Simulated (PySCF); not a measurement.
# Single-point calculation, with input and output: K₂

K₂, multiplicity 3, SMILES [K][K], computed with RPA (PBE)/def2-TZVP, UKS (PySCF 2.14.0).

The geometry is that of the parent species in another charge or spin state. The geometry comes from this level: GFN2-xTB.

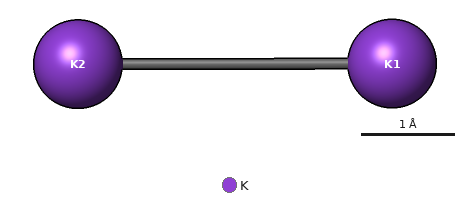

Figure 1. The structure as given in the input (ball-and-stick view, seen on its broad side; atoms are numbered from 1 in the order of the input). Sticks mark near contacts.

The input (run.py):
```python
from pyscf import gto, dft
from pyscf.gw.urpa import URPA

mol = gto.Mole()
mol.atom = 'start.xyz'
mol.verbose = 3
mol.spin = 2
mol.max_memory = 1860
mol.basis = 'def2-tzvp'
mol.charge = 0
mol.build()

myscf = dft.UKS(mol, xc='pbe')
myscf.grids.level = 5
myscf.conv_tol = 1e-10
myscf.kernel()
if not myscf.converged:
    myscf = myscf.newton().run(myscf.mo_coeff, myscf.mo_occ)

rpa = URPA(myscf, frozen=10)
rpa.kernel()
e_exx = myscf.to_hf().energy_tot(myscf.make_rdm1())
energy = e_exx + rpa.e_corr
print('E(%s) = %.9f' % ('PBE', energy))
```

File start.xyz:
```
2

K      0.000000     0.000000     0.000000
K      0.000000     0.000000     3.390500
```

Run as:
```bash
OMP_NUM_THREADS=1 python run.py
```

What the program printed:
```
WARN: HOMO -0.0683288392051611 >= LUMO -0.116006983799679

WARN: HOMO -0.0791380573724421 >= LUMO -0.0994442737437462

WARN: HOMO -0.0773891090530654 >= LUMO -0.0959839917459007

WARN: HOMO -0.077070835238092 >= LUMO -0.0953427628699703

WARN: HOMO -0.077090115999179 >= LUMO -0.0953719989697941

WARN: HOMO -0.0770877194408464 >= LUMO -0.0953952834061824

WARN: HOMO -0.0770778867546791 >= LUMO -0.0953712198196446

WARN: HOMO -0.0770778485159962 >= LUMO -0.0953728298706076

WARN: HOMO -0.0770776927487096 >= LUMO -0.0953724317954525

WARN: HOMO -0.0770776857329054 >= LUMO -0.0953724137630965

converged SCF energy = -1199.36561269463  <S^2> = 2.0001103  2S+1 = 3.0000735
E(URPA) = -1198.89531868173  E_corr = -0.518677015556963  E_hf = -1198.37664166617
E(PBE) = -1198.791987291
```

Results in brief:

| quantity | value |
| --- | --- |
| outcome | converged |
| total energy | −1198.791987 hartree |
| SCF energy | −1199.365613 hartree |
| correlation energy | −0.518677 hartree |
| basis functions | 66 |
| ⟨S²⟩ | 2.000 |
| hardware | 1 thread of Arm Neoverse V2, 24 GiB of memory available, shared host |
| wall time | 7.5 s |
| peak memory | 0.32 GiB |
